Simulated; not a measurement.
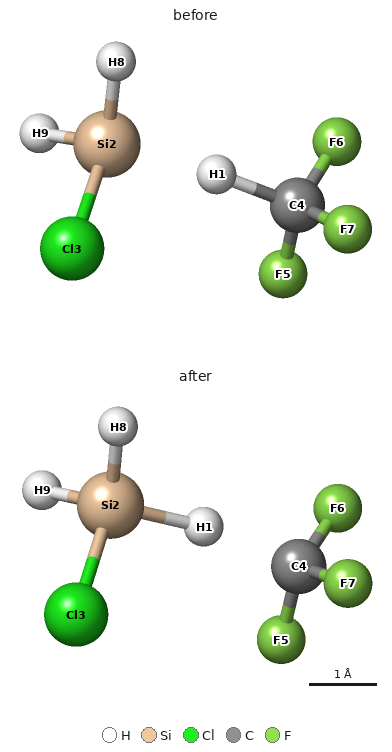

The structure of CH₃ClF₃Si (multiplicity 2) (coarse preliminary run) before (top) and after (bottom) a saddle-point search, at one scale.

Style: ball-and-stick. Shown at a tilt.

The reaction that was planned forms H1–C4 and breaks H1–Si2 (atoms numbered from 1 in input order).

These are results of an electronic-structure code, UKS PBE0-D4/def2-SVP, not measurements.

Question: Summarise the run.

Answer: The atom that moves furthest after the best rigid fit is H1 (0.24 Å). By element the largest moves are H 0.24 Å, Cl 0.16 Å, F 0.14 Å, Si 0.06 Å, C 0.02 Å. Among the contacts that change: H1–Si2 1.875 → 1.591 Å, H1–C4 1.396 → 1.652 Å, C4–F5 1.321 → 1.315 Å. The search converged after 17 steps with a largest force component of 0.0038 eV/Å and a curvature of −3.24 eV/Å² along the mode that it followed.

Run time: the run behind this (9 atoms in its input) took 72 s on one NVIDIA H100 GPU, with 2 threads (processor not recorded). The GPU was shared, so the time is rough. The program was a development build.
